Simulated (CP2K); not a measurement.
Consider furfural at its PBE geometry (Å).

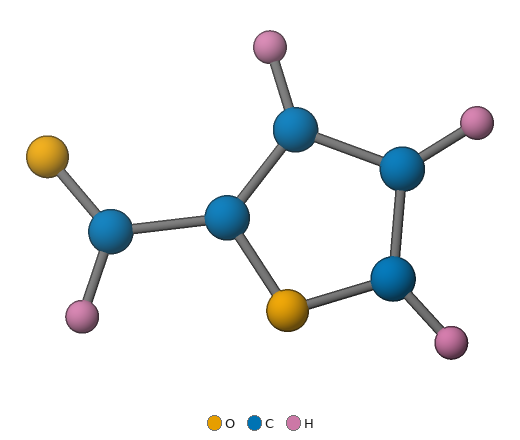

The molecule (oxygen orange, carbon blue, hydrogen pink).

```xyz
11

O    -2.7295    1.0287    0.3281
C    -2.0676    0.0131    0.1151
C    -0.6179   -0.0022    0.0352
C     0.3565    0.9666    0.1512
C     1.6060    0.3169   -0.0326
C     1.3224   -1.0102   -0.2488
O    -0.0201   -1.2308   -0.2138
H    -2.5510   -0.9812   -0.0334
H     0.1700    2.0168    0.3449
H     2.5932    0.7646   -0.0099
H     1.9382   -1.8824   -0.4360
```

Method: CP2K XAS_TDP, all-electron GAPW, PBEh(45%), aug-cc-pVDZ, TDA, GW2X-corrected core level, no relativity.

**Question.** Where do the C K-edge lines lie, and how strong are they?

Leading lines: C2 288.19 eV, C3 287.87 eV, C4 286.90 eV, C5 288.04 eV and C6 288.09 eV. The leading line of an atom is its first one with 35 % of the strongest within 2.5 eV of its lowest line over the strength cut. Core ionisation energies at this level: C4 292.74, C5 292.62, C6 294.01, C2 295.34 and C3 293.47 eV.

The first six lines of each atom with a strength over 0.0015:

```
                     atom  energy (eV)  states  strength, one atom  above the computed threshold
C2 (bonded to C, O and H)       288.19       1              0.0584                              
                                293.47       2              0.0246                              
                                294.29       1              0.0025                              
                                295.00       1              0.0031                              
                                295.35       1              0.0067                           yes
                                295.98       1              0.0055                           yes
 C3 (bonded to 2 C and O)       287.87       1              0.0253                              
                                290.66       1              0.0285                              
                                291.78       1              0.0253                              
                                292.16       1              0.0146                              
                                292.22       1              0.0073                              
                                292.60       1              0.0032                              
 C4 (bonded to 2 C and H)       286.90       1              0.0444                              
                                290.42       1              0.0056                              
                                290.89       1              0.0081                              
                                291.69       1              0.0044                              
                                292.00       1              0.0039                              
                                292.27       1              0.0033                              
 C5 (bonded to 2 C and H)       288.04       1              0.0369                              
                                288.73       1              0.0161                              
                                290.50       1              0.0106                              
                                291.61       1              0.0022                              
                                292.03       1              0.0028                              
                                292.20       1              0.0035                              
C6 (bonded to C, O and H)       288.09       1              0.0514                              
                                291.42       1              0.0059                              
                                291.79       1              0.0166                              
                                292.56       1              0.0136                              
                                292.92       1              0.0026                              
                                293.39       1              0.0088
```

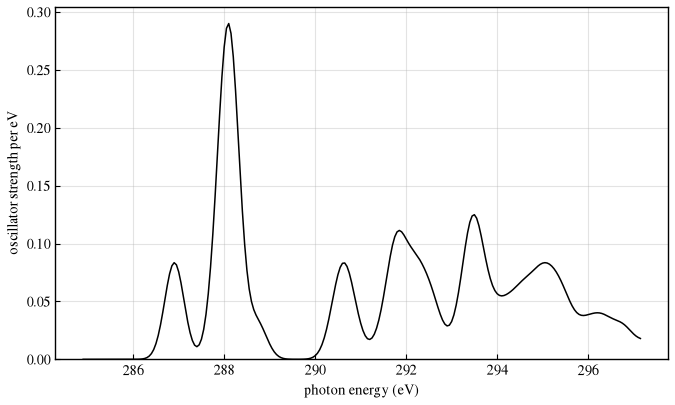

All atoms added, broadened by 0.5 eV.

Lines are vertical, at one geometry, with no vibrational structure. GW2X ionisation energies and lines can be off by 1 to 2 eV either way, and a good line position may hide errors that cancel. These values hold no scalar relativity, about 0.1 eV for C 1s. Rydberg lines, and the discretised continuum above threshold, depend on the basis and the box.

Run time: 23 s on 4 threads of Arm Neoverse V2, shared host (CP2K, core-level spectrum, PBEh(45%), all-electron, C5H4O2, 11 atoms, basis aug-cc-pVDZ).

[Banner, clock and machine lines of the logs are left out without a mark of their own.]

[Logs are printed without paths, hosts, clocks, repeated set-up lines and the standing remarks that a program may print on its own settings, such as how far it seeks lower states.]

[Hosts, paths, dates, database ids (printed as entryN), source tags and the programs' standing remarks are cut or masked in the printed files.]
